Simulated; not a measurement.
## Electronic structure of C2H3FInN (SMILES F[C]1([InH2])C=N1) in real space

Input file:

```
crystal:
  periodic: [false, false, false]
  atoms:
    - {symbol: F, position_ang: [0.141963, -1.529951, -1.139798]}
    - {symbol: C, position_ang: [-0.188114, -0.363353, -0.465062]}
    - {symbol: In, position_ang: [1.371673, 0.342989, 0.857672]}
    - {symbol: C, position_ang: [-1.590698, -0.066274, -0.471290]}
    - {symbol: N, position_ang: [-0.963792, 0.592228, -1.334176]}
    - {symbol: H, position_ang: [2.894263, -0.446149, 0.864078]}
    - {symbol: H, position_ang: [0.945698, 1.695930, 1.833519]}
    - {symbol: H, position_ang: [-2.610984, -0.225411, -0.144953]}
basis:
  gaussian: {orbitals: def2-TZVPP}
hamiltonian: {xc: pbe0, dispersion: d4}
output: {orbitals: {seedname: orbitals}}
```

Run with:

```sh
dft run in.yaml --threads 4 --pin off --events-out ev --progress --plain --max-ram 10444MiB
```

Geometry: PBE0-D4/def2-TZVP; core potentials replace the inner electrons of In.

Method: RKS PBE0-D4/def2-TZVPP.

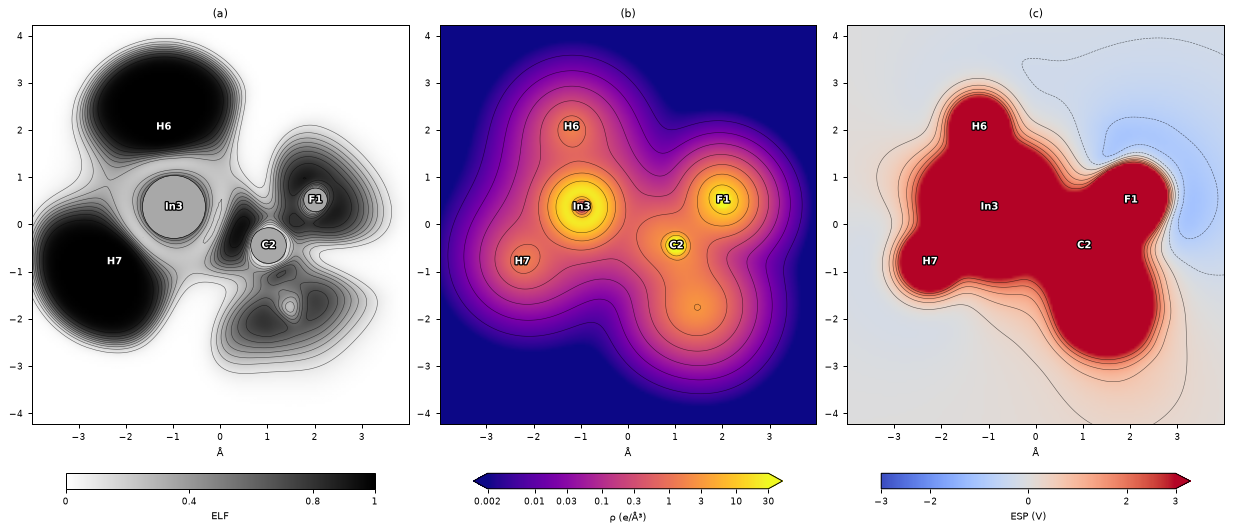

Figure 1. (a) electron localisation function; (b) electron density; (c) electrostatic potential on the plane of atoms F1, C2 and In3. Grey discs cover the atomic cores in the ELF map.

Interpret the plot.

Answer. Atoms in the plane: F, C, In and H. C–F (1.39 Å): ρ at the midpoint is about 2.1 e/Å³, with its minimum of 1.6 e/Å³ about 0.5 Å from C; the ELF peaks at about 0.80 between the atoms; a shared but strongly polarised pair. C–In (2.16 Å): the density is about 0.68 e/Å³ at the midpoint; the ELF peaks at about 0.95 in the valence shell of C, 0.7 Å from its nucleus, and drops to about 0.20 between the two atoms. In–H (1.71 Å): ρ is about 1.2 e/Å³ halfway; the ELF climbs to about 1 towards the hydrogen. The ELF also peaks beside F1, away from the bonds: lone-pair regions. In this plane, outside the dense part of the molecule, the potential is most negative (−1.1 V) near F1.

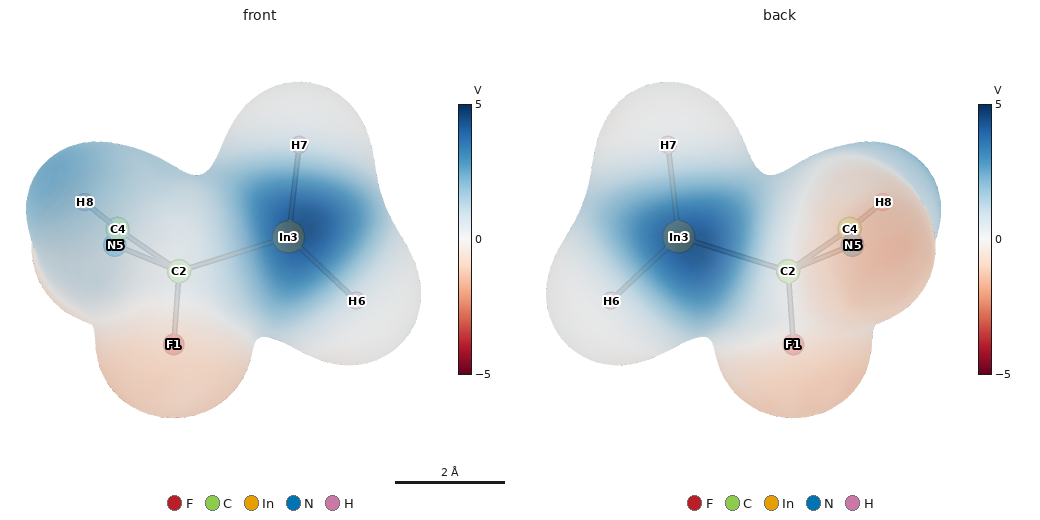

Figure 2. The molecular electrostatic potential painted on the density surface at 0.004 e/bohr³, seen from the front and from behind; the colour scale runs from red (negative) to blue (positive).

Describe the electrostatic potential map.

Answer. The most negative region (about −1.6 V, or −37 kcal/mol for a unit charge) lies over N5, the most positive (about +4.4 V, or +101 kcal/mol for a unit charge) over In3. N5 is a likely acceptor of a hydrogen bond.

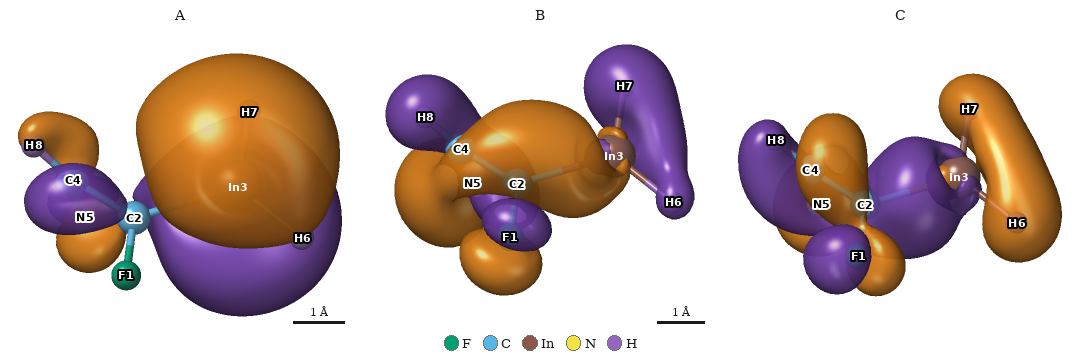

Figure 3. Three frontier orbitals at ±0.06 Å⁻³ᐟ² (orange and purple are the two phases), in no order.

Which picture is the HOMO−1, the HOMO and the LUMO?

Answer. B is the HOMO−1 (−8.03 eV). By Hirshfeld shares it lies mainly on N5 (about 30 %), C2 (about 25 %), F1 (about 15 %), In3 (about 10 %) and C4 (about 10 %). C is the HOMO (−7.66 eV). It lies mainly on C2 (about 25 %), N5 (about 20 %), C4 (about 15 %), In3 (about 15 %) and F1 (about 15 %). A is the LUMO (−2.03 eV). Its weight (Hirshfeld) is mainly on In3 (about 80 %).

What is the HOMO–LUMO gap?

Answer. 5.63 eV between the orbital energies.

Time and hardware: the PBE0-D4/def2-TZVPP single point behind this (8 atoms in its input) took 2.5 s of wall time on 4 threads of Arm Neoverse V2. The host was shared with other jobs. The program was a development build.
